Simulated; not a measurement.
Run report: C2H7BSi, molecular dynamics (part 3 of 3)

Continued. System: C2H7BSi. Method: RKS PBE/6-31G*. It belongs to a series of runs on one base structure; here: dynamics from the highest image of the converged band.

Geometry of the input (Å):
```
Si -0.8478  1.4012  -0.8340
B  0.3066  -0.0601  -0.1545
C  0.1768  -1.0422  1.2091
C  1.3552  -0.9420  0.3843
H  -2.1684  0.8427  -1.2845
H  -1.1245  2.3908  0.2631
H  -0.2521  2.1464  -1.9950
H  -0.4223  -1.9601  1.3166
H  0.1484  -0.3806  2.0837
H  0.7304  -0.8345  -1.0570
H  2.1632  -1.6186  0.0886
```

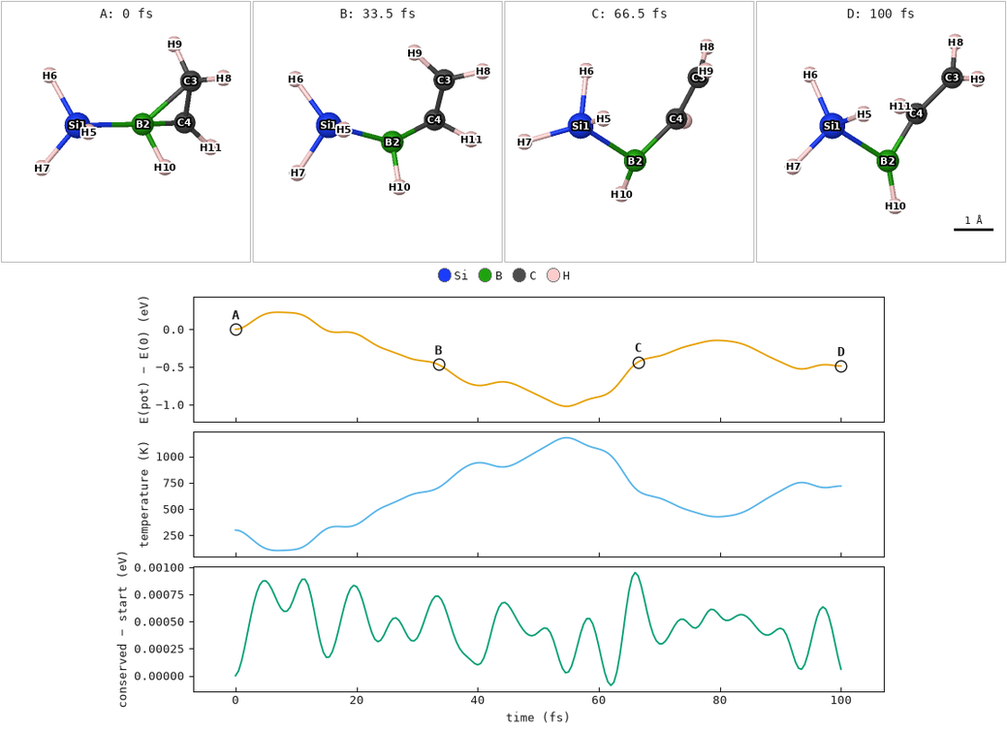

Fig. 1: Frames of the molecular dynamics (ball-and-stick, seen at a tilt) above the curves, on which the letters mark them. The trajectory kept here has 201 frames over 100 fs. The temperature starts at 300 K, ranges from 105 to 1178 K and averages 735 K over the second half. The potential energy ends 0.487 eV below its first value. The conserved quantity stays within 0.001 eV. After an unweighted best fit of the last frame on the first, the root-mean-square displacement is 1.11 Å, and H9 has moved furthest (1.98 Å).

```
Total energy: -10730.48609269 eV, -394.3380905216 hartree
Atom 0 at    -0.697897     1.356615    -0.706237 Å, force    -0.597935    -0.046795    -1.453286 eV/Å
Atom 1 at     0.665194    -0.161468    -0.969535 Å, force    -1.189874     0.591857    -0.838035 eV/Å
Atom 2 at     0.175356    -1.271437     1.487182 Å, force     0.155850     0.552167     0.177646 eV/Å
Atom 3 at     0.679067    -0.566898     0.438033 Å, force     1.110736    -1.746767     1.856330 eV/Å
Atom 4 at    -1.967956     0.533639    -0.468573 Å, force     0.328754     0.163548    -0.033084 eV/Å
Atom 5 at    -0.598227     2.276392     0.492907 Å, force     0.200873    -0.088144    -0.332289 eV/Å
Atom 6 at    -0.969170     2.057583    -2.072997 Å, force     0.042537     0.134001     0.861899 eV/Å
Atom 7 at     0.542778    -1.073752     2.509711 Å, force     0.066076    -0.216724    -0.306663 eV/Å
Atom 8 at    -0.650144    -1.988701     1.441460 Å, force    -0.148580     0.171198    -0.336614 eV/Å
Atom 9 at     1.147504    -0.610303    -1.988511 Å, force     0.150846     0.187220     0.356318 eV/Å
Atom 10 at     1.621991    -0.018046     0.728205 Å, force    -0.119283     0.298439     0.047779 eV/Å
Dipole moment:     0.228670    -0.052542     0.148842 e Å
```

Trajectory as extended XYZ (Å, eV, eV/Å), 9 of the 201 frames kept, from step=0 to step=200
```
11
Properties=species:S:1:pos:R:3:forces:R:3 step=0 time_fs=0.0 energy=-10729.99942 temperature=300.0
Si   -0.8478    1.4012   -0.8340    0.0038  -0.0054  -0.0005
B     0.3066   -0.0601   -0.1545   -0.0013   0.0051   0.0008
C     0.1768   -1.0422    1.2091    0.0037  -0.0033   0.0000
C     1.3552   -0.9420    0.3843   -0.0032   0.0019   0.0025
H    -2.1684    0.8427   -1.2845    0.0000   0.0028   0.0015
H    -1.1245    2.3908    0.2632   -0.0027   0.0004  -0.0017
H    -0.2521    2.1464   -1.9950   -0.0006   0.0014   0.0015
H    -0.4223   -1.9601    1.3166   -0.0003   0.0003   0.0001
H     0.1484   -0.3806    2.0837    0.0000   0.0010  -0.0012
H     0.7304   -0.8345   -1.0570    0.0001  -0.0032  -0.0033
H     2.1632   -1.6186    0.0886    0.0004  -0.0011   0.0003
11
Properties=species:S:1:pos:R:3:forces:R:3 step=25 time_fs=12.5 energy=-10729.87550 temperature=194.1
Si   -0.8532    1.4091   -0.8432    0.5129   0.0102   1.5269
B     0.3508   -0.0727   -0.1889   -0.1631   0.4033  -0.7185
C     0.1760   -1.0720    1.2400    0.5204   0.6258  -0.8928
C     1.3621   -0.9464    0.4049   -0.5474  -0.2343   1.4494
H    -2.1514    0.8375   -1.1856   -0.7373  -0.3199  -0.1536
H    -1.0296    2.3353    0.3550   -0.1198  -0.0604  -0.3107
H    -0.4606    2.2485   -1.9890    0.4041   0.1174  -0.4001
H    -0.5092   -1.9274    1.3607    0.3705  -0.1618  -0.0039
H    -0.0013   -0.2446    1.9314    0.0105  -0.0943   0.3124
H     0.6561   -0.7080   -1.1758    0.1220  -0.2842  -0.6870
H     2.1756   -1.6338    0.1307   -0.3729  -0.0017  -0.1221
11
Properties=species:S:1:pos:R:3:forces:R:3 step=50 time_fs=25.0 energy=-10730.27104 temperature=533.9
Si   -0.8589    1.4099   -0.8140    0.2713   0.2647   1.3550
B     0.4149   -0.0812   -0.3614    0.7969   0.1390   0.3480
C     0.1806   -1.0533    1.2308   -0.4061  -1.0913   1.4532
C     1.3378   -0.9390    0.5191    0.0257   0.7444  -1.9344
H    -2.1810    0.8184   -1.0943   -0.4305  -0.2331  -0.2715
H    -1.1258    2.4194    0.2995    0.0879  -0.1185  -0.2600
H    -0.3702    2.1442   -2.0095    0.0836   0.0811  -0.2346
H    -0.2198   -2.0660    1.4357   -0.2950   0.1948   0.1117
H    -0.1432   -0.2864    1.9432   -0.2773   0.2345  -0.3924
H     0.5448   -0.5690   -1.4370    0.1140  -0.4285  -0.6593
H     1.8811   -1.7950    0.0748    0.0297   0.2129   0.4842
11
Properties=species:S:1:pos:R:3:forces:R:3 step=75 time_fs=37.5 energy=-10730.67663 temperature=882.3
Si   -0.8610    1.4089   -0.7472    0.4736  -0.4034  -0.8742
B     0.5596   -0.0929   -0.6004   -0.5545   0.5370   0.7127
C     0.1693   -1.0939    1.3408    0.0078   0.7903  -0.5445
C     1.2557   -0.8792    0.4959   -1.4393  -1.3152   0.6020
H    -2.1796    0.7584   -1.1831    0.3596   0.1615   0.2042
H    -1.1855    2.5571    0.1630    0.0894  -0.1103   0.2261
H    -0.2881    1.9900   -2.0338   -0.2944   0.2155   0.1976
H    -0.1482   -2.0796    1.7352    0.4386   0.2500   0.1395
H    -0.5596   -0.2666    1.5012    0.2963  -0.4736   0.1490
H     0.5053   -0.5637   -1.6874    0.3322  -0.3439  -0.5833
H     1.8604   -1.8053    0.3832    0.2906   0.6920  -0.2292
11
Properties=species:S:1:pos:R:3:forces:R:3 step=100 time_fs=50.0 energy=-10730.87565 temperature=1053.5
Si   -0.8298    1.3963   -0.7096    0.1943  -0.4671  -2.2367
B     0.6430   -0.0933   -0.8083   -1.0730  -0.3287   1.0462
C     0.1459   -1.0913    1.4423    0.3468  -0.6234  -0.5380
C     1.0711   -0.8929    0.4543    0.2245   1.1404   0.2767
H    -2.1526    0.6927   -1.1469    0.5336   0.3673   0.4305
H    -1.0944    2.4554    0.2986    0.0602  -0.1436   0.4990
H    -0.4940    2.1986   -1.9913   -0.2239  -0.1255   0.5061
H     0.2884   -1.8419    2.2621   -0.2083   0.6879  -0.3892
H    -0.8545   -0.6438    1.2610    0.2271  -0.3017   0.5458
H     0.9018   -0.5761   -1.8804    0.2080   0.3840  -0.2473
H     2.1251   -1.2080    0.5453   -0.2893  -0.5896   0.1070
11
Properties=species:S:1:pos:R:3:forces:R:3 step=125 time_fs=62.5 energy=-10730.78759 temperature=977.4
Si   -0.7734    1.3736   -0.7384   -0.7265  -0.4165   0.1461
B     0.6248   -0.1197   -0.9395    0.4188   0.5791   0.8972
C     0.1335   -1.1229    1.4991   -0.0420   0.3772   0.7821
C     0.9229   -0.8340    0.4383   -0.1584  -0.1351  -0.8953
H    -2.1521    0.7099   -0.7901    0.1898   0.0733  -0.1353
H    -0.7975    1.8791    0.6922    0.2035   0.1497  -0.2844
H    -0.8560    2.5377   -1.7079    0.1703  -0.2078   0.1409
H     0.6190   -1.1273    2.4893   -0.1260  -0.7132  -0.0645
H    -0.9607   -1.2439    1.5430    0.1153   0.3231  -0.3841
H     1.4215   -0.0621   -1.8557   -0.1743  -0.4614   0.1097
H     1.9815   -1.0223    0.7006    0.1296   0.4315  -0.3124
11
Properties=species:S:1:pos:R:3:forces:R:3 step=150 time_fs=75.0 energy=-10730.21349 temperature=484.4
Si   -0.7439    1.3352   -0.7600    0.2503   0.1336   0.9906
B     0.6436   -0.0861   -0.9740    0.3668   0.3551  -0.2352
C     0.1520   -1.1303    1.5793    0.3852  -0.1090  -2.1693
C     0.7585   -0.7745    0.3806    0.5060  -0.3434   2.2200
H    -2.0738    0.7451   -0.5820   -0.7046  -0.4254  -0.0118
H    -0.2846    1.4880    0.6784   -0.3284   0.7543  -0.1742
H    -0.9718    2.6846   -1.3249    0.2041   0.2585  -0.5044
H     0.6912   -1.1590    2.5348    0.0186   0.0584  -0.1634
H    -0.8779   -1.5057    1.5806   -0.0385  -0.0118   0.1178
H     1.6545   -0.0277   -1.6453   -0.4301  -0.4227  -0.3159
H     1.8356   -0.4682    0.5332   -0.2294  -0.2476   0.2458
11
Properties=species:S:1:pos:R:3:forces:R:3 step=175 time_fs=87.5 energy=-10730.33723 temperature=590.7
Si   -0.7340    1.3108   -0.7403    1.2800   1.6526   0.7962
B     0.6975   -0.0467   -0.9826   -0.4929  -1.7304   0.4497
C     0.1616   -1.1765    1.5370   -0.1662  -0.8359   0.9853
C     0.6746   -0.7082    0.4177    1.0509   1.5691  -1.8896
H    -2.0311    0.6516   -0.5176   -0.4330  -0.2074   0.0801
H    -0.1657    1.9616    0.5422   -0.5359  -0.4103  -0.1392
H    -0.8347    2.6276   -1.4412   -0.3113  -0.1265  -0.7042
H     0.7678   -1.1725    2.4478   -0.2581   0.1495   0.2254
H    -0.7990   -1.6882    1.5860   -0.1388  -0.2439  -0.0843
H     1.4408   -0.5213   -1.8296   -0.1880   0.4683   0.2681
H     1.6251   -0.0836    0.5929    0.1933  -0.2851   0.0125
11
Properties=species:S:1:pos:R:3:forces:R:3 step=200 time_fs=100.0 energy=-10730.48606 temperature=718.4
Si   -0.6979    1.3566   -0.7062   -0.5979  -0.0468  -1.4533
B     0.6652   -0.1615   -0.9695   -1.1899   0.5919  -0.8380
C     0.1754   -1.2714    1.4872    0.1558   0.5522   0.1776
C     0.6791   -0.5669    0.4380    1.1107  -1.7468   1.8563
H    -1.9680    0.5336   -0.4686    0.3288   0.1635  -0.0331
H    -0.5982    2.2764    0.4929    0.2009  -0.0881  -0.3323
H    -0.9692    2.0576   -2.0730    0.0425   0.1340   0.8619
H     0.5428   -1.0738    2.5097    0.0661  -0.2167  -0.3067
H    -0.6501   -1.9887    1.4415   -0.1486   0.1712  -0.3366
H     1.1475   -0.6103   -1.9885    0.1508   0.1872   0.3563
H     1.6220   -0.0180    0.7282   -0.1193   0.2984   0.0478
```

Summary

```json
{"quantity": "outcome", "value": "finished"}
{"quantity": "mean temperature over the second half", "value": "735 K"}
{"quantity": "trajectory", "value": "200 steps, 100 fs"}
{"quantity": "ensemble", "value": "nve"}
{"quantity": "temperature in the input", "value": "300.0 K"}
{"quantity": "time step", "value": "0.5 fs"}
{"quantity": "potential energy (last step)", "value": "−10730.4861 eV"}
{"quantity": "mean-field energy (last step)", "value": "−10730.4861 eV"}
{"quantity": "largest force (length of the vector) (last step)", "value": "2.780 eV/Å"}
{"quantity": "wall time", "value": "9.1 min"}
{"quantity": "peak memory", "value": "0.12 GiB"}
```

Notes

So short a trajectory is not equilibrated.

Hardware used: one thread of Arm Neoverse V1. The host was shared, and the program was a development build.
